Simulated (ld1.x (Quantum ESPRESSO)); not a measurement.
# A PAW potential for tellurium, from input to tests

Aim: build the potential from the settings below, then test how well it stands in for the atom: other configurations, scattering, ghost states and the plane-wave cutoff that it needs.

Method: ld1.x (Quantum ESPRESSO) 7.5, PBE, scalar-relativistic.

### Step 1. Starting point

The settings as typed:

- element: tellurium (Te, Z = 52)
- type: PAW
- frozen core: [Ar] 3d10 4s2
- valence charge: 22
- reference configuration: 4p6 4d10 5s2 5p3.75 (charge +0.25)
- partial waves: 5s (bound): rcut 1.85, rcutus 1.95 bohr; 5s channel at 0.75 Ry: rcut 1.85, rcutus 1.95 bohr; 4p (bound): rcut 1.40, rcutus 1.50 bohr; 5p (bound): rcut 1.40, rcutus 1.50 bohr; 4d (bound): rcut 0.80, rcutus 0.90 bohr; 4d channel at 1.8 Ry: rcut 0.80, rcutus 0.90 bohr
- local potential: all-electron potential smoothed inside 1.85 bohr (lloc = -1)
- core correction: Bessel-smoothed model core inside 0.70 bohr
- augmentation charge: PSQ, inside the norm-conserving radii

The nodes and maxima of the atom's own shells, from an earlier all-electron run, set the scale for the radii.

All-electron outer shells of the reference configuration (PBE, scalar-relativistic, ld1.x):

| shell | level (eV) | outermost node (bohr) | outermost maximum (bohr) |
| --- | --- | --- | --- |
| 3d | -562.18 | – | 0.24 |
| 4s | -166.51 | 0.38 | 0.70 |
| 4p | -116.53 | 0.38 | 0.74 |
| 4d | -43.77 | 0.36 | 0.81 |
| 5s | -17.08 | 0.91 | 1.80 |
| 5p | -7.79 | 1.00 | 2.17 |

### Step 2. The generation run

Contents of Te.in:

```
 &input
   title='Te', zed=52., rel=1, dft='PBE', iswitch=3,
   config='[Kr] 4d10 5s2 5p3.75',
   nld=3, rlderiv=2.15, eminld=-11.0, emaxld=5.0, deld=0.04
 /
 &inputp
   pseudotype=3, lpaw=.true., tm=.true., lloc=-1, rcloc=1.85,
   nlcc=.true., new_core_ps=.true., rcore=0.70,
   which_augfun='PSQ', rmatch_augfun_nc=.true.,
   file_pseudopw='Te.UPF', file_wfcaegen='ae.wfc', file_wfcncgen='nc.wfc', file_beta='beta', file_chi='chi', file_wfcusgen='us.wfc'
 /
6
5S  1  0   2.00   0.00  1.85  1.95  0.0
5S  1  0   0.00   0.75  1.85  1.95  0.0
4P  2  1   6.00   0.00  1.40  1.50  0.0
5P  3  1   3.75   0.00  1.40  1.50  0.0
4D  3  2  10.00   0.00  0.80  0.90  0.0
4D  3  2   0.00   1.80  0.80  0.90  0.0
 &test
   configts(1)='4p6 4d10 5s2 5p3.75'
 /
```

The run is started by

```console
$ ld1.x < Te.in > Te.out
```

What the program wrote to Te.out (without the banner and most projector matrices):

```text
     Program LD1 v.7.5
     --------------------------- All-electron run ----------------------------

     Te
     scalar relativistic calculation

     atomic number is 52.00
     dft =PBE   lsd =0 sic =0 latt =0  beta=0.20 tr2=1.0E-14
     Exchange-correlation= PBE
                           (   1   4   3   4   0   0   0)
     mesh =1245 r(mesh) =  99.36066 a.u. xmin = -7.00 dx = 0.01250
     1 Ry =  13.60569312 eV, c = 137.03599908

     n l     nl                  e(Ry)          e(Ha)          e(eV)
     1 0     1S 1( 2.00)     -2324.8680     -1162.4340    -31631.4401
     2 0     2S 1( 2.00)      -356.6500      -178.3250     -4852.4707
     2 1     2P 1( 6.00)      -320.1691      -160.0845     -4356.1220
     3 0     3S 1( 2.00)       -71.0999       -35.5500      -967.3638
     3 1     3P 1( 6.00)       -59.2427       -29.6213      -806.0379
     4 0     4S 1( 2.00)       -12.2381        -6.1190      -166.5074
     4 1     4P 1( 6.00)        -8.5647        -4.2823      -116.5283
     3 2     3D 1(10.00)       -41.3194       -20.6597      -562.1792
     4 2     4D 1(10.00)        -3.2169        -1.6085       -43.7683
     5 0     5S 1( 2.00)        -1.2557        -0.6279       -17.0851
     5 1     5P 1( 3.75)        -0.5722        -0.2861        -7.7850

     final scf error:  9.7E-15 reached in  22 iterations

     Etot =  -13588.843660 Ry,   -6794.421830 Ha, -184885.636730 eV

     Ekin =   14238.024720 Ry,    7119.012360 Ha,  193718.195024 eV
     Encl =  -32864.324807 Ry,  -16432.162403 Ha, -447141.918015 eV
     Eh   =    5388.372708 Ry,    2694.186354 Ha,   73312.545495 eV
     Exc  =    -350.916281 Ry,    -175.458141 Ha,   -4774.459234 eV

     normalization and overlap integrals

     s(1S/1S) =  1.000000  <r> =   0.0278  <r2> =    0.0010  r(max) =   0.0178
     s(2S/2S) =  1.000000  <r> =   0.1198  <r2> =    0.0169  r(max) =   0.1014
     s(2P/2P) =  1.000000  <r> =   0.1048  <r2> =    0.0134  r(max) =   0.0810
     s(3S/3S) =  1.000000  <r> =   0.3221  <r2> =    0.1186  r(max) =   0.2934
     s(3P/3P) =  1.000000  <r> =   0.3202  <r2> =    0.1189  r(max) =   0.2861
     s(4S/4S) =  1.000000  <r> =   0.7646  <r2> =    0.6608  r(max) =   0.7038
     s(4P/4P) =  1.000000  <r> =   0.8211  <r2> =    0.7688  r(max) =   0.7399
     s(3D/3D) =  1.000000  <r> =   0.2968  <r2> =    0.1043  r(max) =   0.2372
     s(4D/4D) =  1.000000  <r> =   0.9716  <r2> =    1.1101  r(max) =   0.8076
     s(5S/5S) =  1.000000  <r> =   2.0728  <r2> =    4.8743  r(max) =   1.7972
     s(5P/5P) =  1.000000  <r> =   2.6175  <r2> =    7.9095  r(max) =   2.1679

     ------------------------ End of All-electron run ------------------------

     --------------------- Generating PAW atomic setup --------------------

      Generating local potential from pseudized AE potential:
      Matching radius rcloc =   1.8500

      Local pseudo, rcloc= 1.866 Estimated cut-off energy=     7.06 Ry

      Computing core charge for nlcc:

       r > 0.70 : true rho core
      Core charge pseudized with two Bessel functions
      Integrated core pseudo-charge :   6.44
      Wfc-us  5S rcutus= 1.962  Estimated cut-off energy=    12.00 Ry
      Wfc-us  5S rcutus= 1.962  Estimated cut-off energy=    15.98 Ry
      Wfc-us  4P rcutus= 1.490  Estimated cut-off energy=    39.72 Ry
      Wfc-us  5P rcutus= 1.490  Estimated cut-off energy=    74.50 Ry
      Wfc-us  4D rcutus= 0.904  Estimated cut-off energy=   137.99 Ry
      Wfc-us  4D rcutus= 0.904  Estimated cut-off energy=   150.98 Ry

     Required augmentation: PSQ   radius:    1.950000

     Q pseudized with Bessel functions
     Expected ecutrho=     647.0128 due to l1=  2   l2=  2

     Estimated PAW energy = -734.795135 Ryd

     The PAW screened D coefficients
     2.40625     2.12860     0.00000     0.00000     0.00000     0.00000
     2.12860     1.90151     0.00000     0.00000     0.00000     0.00000
     0.00000     0.00000    -7.45270    -1.14859     0.00000     0.00000
     0.00000     0.00000    -1.14859    -3.17320     0.00000     0.00000
     0.00000     0.00000     0.00000     0.00000    -8.16395    -5.72757
     0.00000     0.00000     0.00000     0.00000    -5.72757    -4.36436

     The PAW descreened D coefficients (US)
     0.97617     0.42500     0.00000     0.00000     0.00000     0.00000
     0.42500     0.14479     0.00000     0.00000     0.00000     0.00000
     0.00000     0.00000    -2.58852    -7.52285     0.00000     0.00000
     0.00000     0.00000    -7.52285    -6.56066     0.00000     0.00000
     0.00000     0.00000     0.00000     0.00000    -7.92929    -5.56593
     0.00000     0.00000     0.00000     0.00000    -5.56593    -4.24288

     ------------------- End of pseudopotential generation -------------------

     [... the all-electron block is printed once more ...]


     Computing logarithmic derivative in   2.15443
     Computing logarithmic derivative in   2.15443
     Computing the partial wave expansion
     R is outside the sphere for l=    0 j= 0.00
     R is outside the sphere for l=    0 j= 0.00
     R is outside the sphere for l=    1 j= 0.00
     R is outside the sphere for l=    1 j= 0.00
     R is outside the sphere for l=    2 j= 0.00
     R is outside the sphere for l=    2 j= 0.00

     ---------------------- Testing the pseudopotential ----------------------

     Te
     scalar relativistic calculation

     atomic number is 52.00   valence charge is 22.00
     dft = SLA  PW   PBX  PBC   lsd =0 sic =0 latt =0  beta=0.20 tr2=1.0E-14
     mesh =1245 r(mesh) =  99.36066 xmin = -7.00 dx = 0.01250

     n l     nl             e AE (Ry)        e PS (Ry)    De AE-PS (Ry)
     2 1     4P   1( 6.00)       -8.56467       -8.56445       -0.00022
     3 2     4D   1(10.00)       -3.21691       -3.21673       -0.00018
     1 0     5S   1( 2.00)       -1.25574       -1.25570       -0.00003
     3 1     5P   1( 3.75)       -0.57219       -0.57216       -0.00002

     eps = 4.7E-15  iter = 15

     Etot =  -13588.843660 Ry,   -6794.421830 Ha, -184885.636730 eV
     Etotps =  -734.795143 Ry,    -367.397571 Ha,   -9997.397217 eV

     Ekin =     590.712938 Ry,     295.356469 Ha,    8037.058955 eV
     Encl =   -1327.430665 Ry,    -663.715332 Ha,  -18060.614267 eV
     Ehrt =     352.839494 Ry,     176.419747 Ha,    4800.625878 eV
     Ecxc =    -350.916910 Ry,    -175.458455 Ha,   -4774.467783 eV
     (Ecc =     -16.122509 Ry,      -8.061255 Ha,    -219.357915 eV)

     ---------------------- End of pseudopotential test ----------------------
```

Run time: 1.3 s. Hardware: 1 thread of Neoverse-V2, shared host. This counts the later configuration tests of the new file too.

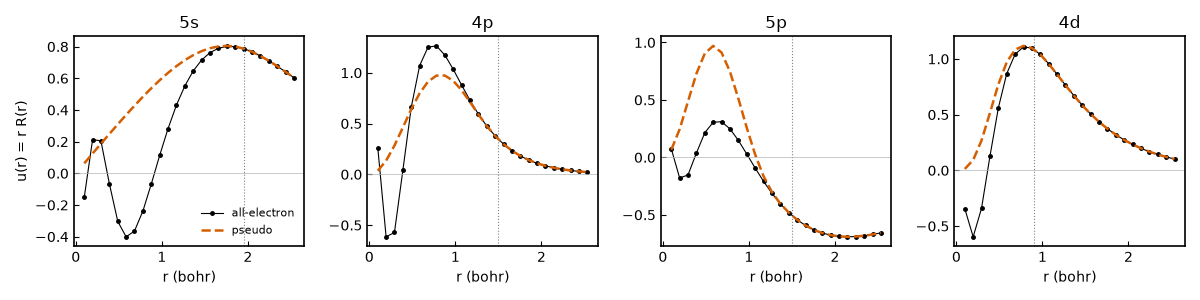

Bound waves of the atom and their pseudo partners (5s, 4p, 5p, 4d), with the matching radii dotted. The curves join 26 sampled radii, too few to resolve the innermost nodes.

### Step 3. Configuration tests

Contents of Te.test.in:

```
 &input
   title='Te', zed=52., rel=1, dft='PBE', iswitch=2,
   config='[Kr] 4d10 5s2 5p3.75'
 /
 &test
   file_pseudo='Te.UPF', nconf=8,
   configts(1)='4p6 4d10 5s2 5p3.75',
   configts(2)='4p6 4d10 5s2 5p4',
   configts(3)='4p6 4d10 5s2 5p3',
   configts(4)='4p6 4d10 5s2 5p2',
   configts(5)='4p6 4d9 5s2 5p4',
   configts(6)='4p6 4d9 5s2 5p5',
   configts(7)='4p6 4d10 5s2 5p0',
   configts(8)='4p6 4d10 5s2 5p1'
 /
```

The run is started by

```console
$ ld1.x < Te.test.in > Te.test.out
```

Te.test.out, the pseudopotential blocks:

```text
     ---------------------- Testing the pseudopotential ----------------------

     Te
     scalar relativistic calculation

     atomic number is 52.00   valence charge is 22.00
     dft =SLA  PW   PBX  PBC   lsd =0 sic =0 latt =0  beta=0.20 tr2=1.0E-14
     mesh =1245 r(mesh) =  99.36066 xmin = -7.00 dx = 0.01250

     n l     nl             e AE (Ry)        e PS (Ry)    De AE-PS (Ry)
     2 1     4P   1( 6.00)       -8.56467       -8.56445       -0.00022
     3 2     4D   1(10.00)       -3.21691       -3.21673       -0.00018
     1 0     5S   1( 2.00)       -1.25574       -1.25570       -0.00003
     3 1     5P   1( 3.75)       -0.57219       -0.57216       -0.00002

     eps = 2.8E-15  iter = 14

     Etot =  -13588.843660 Ry,   -6794.421830 Ha, -184885.636729 eV
     Etotps =  -734.795143 Ry,    -367.397571 Ha,   -9997.397220 eV

     Ekin =     590.712937 Ry,     295.356469 Ha,    8037.058949 eV
     Encl =   -1327.430665 Ry,    -663.715332 Ha,  -18060.614264 eV
     Ehrt =     352.839494 Ry,     176.419747 Ha,    4800.625879 eV
     Ecxc =    -350.916910 Ry,    -175.458455 Ha,   -4774.467783 eV
     (Ecc =     -16.122509 Ry,      -8.061255 Ha,    -219.357915 eV)

     ---------------------- End of pseudopotential test ----------------------

     ---------------------- Testing the pseudopotential ----------------------

     Te
     [...]
     n l     nl             e AE (Ry)        e PS (Ry)    De AE-PS (Ry)
     2 1     4P   1( 6.00)       -8.40892       -8.40882       -0.00009
     3 2     4D   1(10.00)       -3.06146       -3.06135       -0.00011
     1 0     5S   1( 2.00)       -1.11044       -1.11040       -0.00004
     3 1     5P   1( 4.00)       -0.43754       -0.43753       -0.00001

     eps = 8.3E-15  iter = 14

     Etot =  -13588.969734 Ry,   -6794.484867 Ha, -184887.352059 eV
     Etotps =  -734.921236 Ry,    -367.460618 Ha,   -9999.112810 eV
     dEtot_ae =      -0.126074 Ry
     dEtot_ps =      -0.126094 Ry,   Delta E=       0.000019 Ry

     [...]
     ---------------------- End of pseudopotential test ----------------------

     ---------------------- Testing the pseudopotential ----------------------

     Te
     [...]
     n l     nl             e AE (Ry)        e PS (Ry)    De AE-PS (Ry)
     2 1     4P   1( 6.00)       -9.07404       -9.07317       -0.00087
     3 2     4D   1(10.00)       -3.72467       -3.72413       -0.00054
     1 0     5S   1( 2.00)       -1.72300       -1.72300       -0.00000
     3 1     5P   1( 3.00)       -1.00564       -1.00555       -0.00009

     eps = 2.0E-15  iter = 15

     Etot =  -13588.254684 Ry,   -6794.127342 Ha, -184877.623306 eV
     Etotps =  -734.206049 Ry,    -367.103024 Ha,   -9989.382187 eV
     dEtot_ae =       0.588976 Ry
     dEtot_ps =       0.589094 Ry,   Delta E=      -0.000118 Ry

     [...]
     ---------------------- End of pseudopotential test ----------------------

     ---------------------- Testing the pseudopotential ----------------------

     Te
     [...]
     n l     nl             e AE (Ry)        e PS (Ry)    De AE-PS (Ry)
     2 1     4P   1( 6.00)       -9.83581       -9.83323       -0.00258
     3 2     4D   1(10.00)       -4.48250       -4.48091       -0.00159
     1 0     5S   1( 2.00)       -2.40445       -2.40447        0.00002
     3 1     5P   1( 2.00)       -1.63930       -1.63897       -0.00032

     eps = 6.3E-15  iter = 21

     Etot =  -13586.937253 Ry,   -6793.468626 Ha, -184859.698745 eV
     Etotps =  -732.888451 Ry,    -366.444225 Ha,   -9971.455357 eV
     dEtot_ae =       1.906407 Ry
     dEtot_ps =       1.906692 Ry,   Delta E=      -0.000285 Ry

     [...]
     ---------------------- End of pseudopotential test ----------------------
```

4 tests gave no usable energy difference (4p6 4d9 5s2 5p4; 4p6 4d9 5s2 5p5; 4p6 4d10 5s2 5p0; 4p6 4d10 5s2 5p1); the test run stopped with "negative rho".

Energies count from the reference configuration 4p6 4d10 5s2 5p3.75; the error is all-electron less pseudo.

| valence configuration | charge | ΔE all-electron (eV) | error AE − PS (meV) |
| --- | --- | --- | --- |
| 4p6 4d10 5s2 5p4 | 0 | -1.715 | +0.3 |
| 4p6 4d10 5s2 5p3 | +1 | 8.013 | -1.6 |
| 4p6 4d10 5s2 5p2 | +2 | 25.938 | -3.9 |

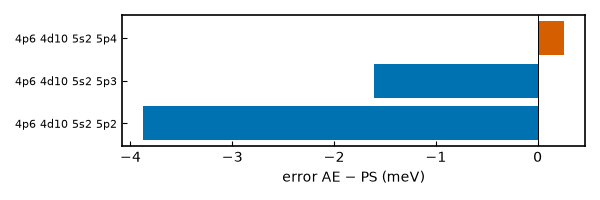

Error of the potential in each test configuration.

### Step 4. Logarithmic derivatives

Taken from the files of the generation run. The phase is arctan(r·u′/u) with u = r·R, unwrapped, with energies in Ry. A pole is an energy at which the radial function vanishes at the test radius. The pseudo phase is shifted by a multiple of π to meet the all-electron one at the reference energy. Levels narrower than the energy grid can be missing from the poles. The last column is the largest difference on the grid between −1 and +1 Ry.

| channel | radius (bohr) | reference (Ry) | poles AE | poles PS | window around the reference with phases within 0.05 rad (Ry) | largest difference near zero (rad) |
| --- | --- | --- | --- | --- | --- | --- |
| s | 2.15 | -1.26 | 1.32 | 1.32, 4.00 | below 3.8 | 0.000 |
| p | 2.15 | -0.57 | -8.53, 3.07 | -8.53, 3.05 | the whole range | 0.000 |
| d | 2.15 | -3.22 | -3.08 | -3.08 | the whole range | 0.000 |

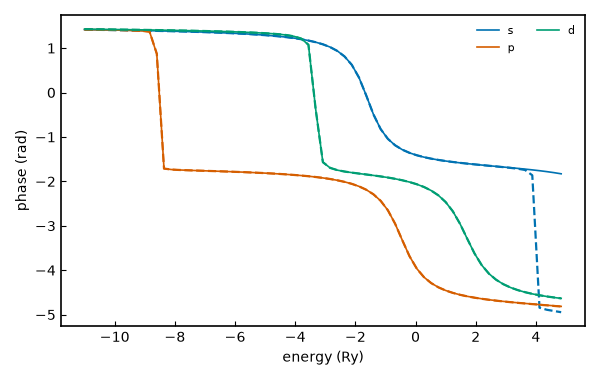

Phases by channel: all-electron solid, pseudo dashed.

### Step 5. Cutoff and ghost test in a Bessel basis

A separate test, outside the generator: the pseudo-atom's Hamiltonian at the reference potential is diagonalised in spherical Bessel functions j_l(qr) that vanish at 20 bohr, with q² up to the cutoff.

All-electron valence levels (Ry): 5s -1.2557, 4p -8.5647, 5p -0.5722, 4d -3.2169. The lowest levels of each channel (Ry) by cutoff; the last column sums, over occupied levels, occupation times the distance from the level at 400 Ry. A positive value at high cutoff is not a bound level.

```tsv
cutoff (Ry)	s #1	p #1	p #2	d #1	f #1	Σ f·Δε (mRy)
8	-1.2535	-6.4479	-0.2264	-0.2466	0.0745	43708.9
15	-1.2556	-8.1633	-0.3405	-0.7248	0.0745	28201.8
25	-1.2559	-8.5187	-0.3967	-1.4726	0.0745	18381.0
40	-1.2560	-8.5631	-0.4672	-2.3464	0.0745	9111.8
55	-1.2560	-8.5639	-0.5592	-2.8279	0.0745	3947.0
80	-1.2560	-8.5646	-0.5707	-3.1294	0.0745	884.7
110	-1.2560	-8.5647	-0.5721	-3.2090	0.0745	82.1
140	-1.2560	-8.5647	-0.5723	-3.2163	0.0745	9.1
160	-1.2560	-8.5647	-0.5723	-3.2164	0.0745	8.0
230	-1.2560	-8.5647	-0.5724	-3.2170	0.0745	1.5
260	-1.2560	-8.5647	-0.5724	-3.2170	0.0745	0.9
350	-1.2560	-8.5647	-0.5724	-3.2171	0.0745	0.1
400	-1.2560	-8.5647	-0.5724	-3.2171	0.0745	0.0
```

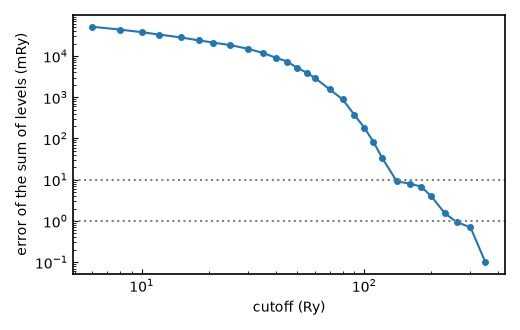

Occupation-weighted error of the valence levels against the cutoff; the dotted lines mark 10 and 1 mRy.

The sum stays within 10 mRy from 140 Ry and within 1 mRy from 260 Ry. The sum leaves out empty levels, which can need more. Ghost test: no level below the all-electron spectrum of its channel (s, p, d, f tested).

### Step 6. What came out

| quantity | value |
| --- | --- |
| cutoffs for 10 and 1 mRy, occupied levels | 140 Ry and 260 Ry |
| bound ghosts | none found |
| largest test error (AE − PS) | -3.9 meV, for 4p6 4d10 5s2 5p2 (4 tests unsolved) |
| largest phase difference near zero energy, channels read | 0.000 rad |
| lowest eigenvalue of the overlap (Bessel basis) | 0.095 (p) |
| density cutoff estimated by the generator | 647 Ry |

What this shows: The worst unpolarised test, 4p6 4d10 5s2 5p2, is off by 3.9 meV on 25.9 eV; by total energies transferability rates as very good where solved. The test run broke off, so later configurations gave nothing; the verdict rests on few tests. It counts as very hard, with 140 Ry needed at the looser tolerance. The slowest occupied level is 4d: taken alone it needs 140 Ry to come within 1 mRy, against 90 Ry for 5p. No bound ghost shows below the valence levels. Near zero energy the phases of the channels with partial waves agree within 0.001 rad. These are tests on the free atom; a crystal test is still owed.
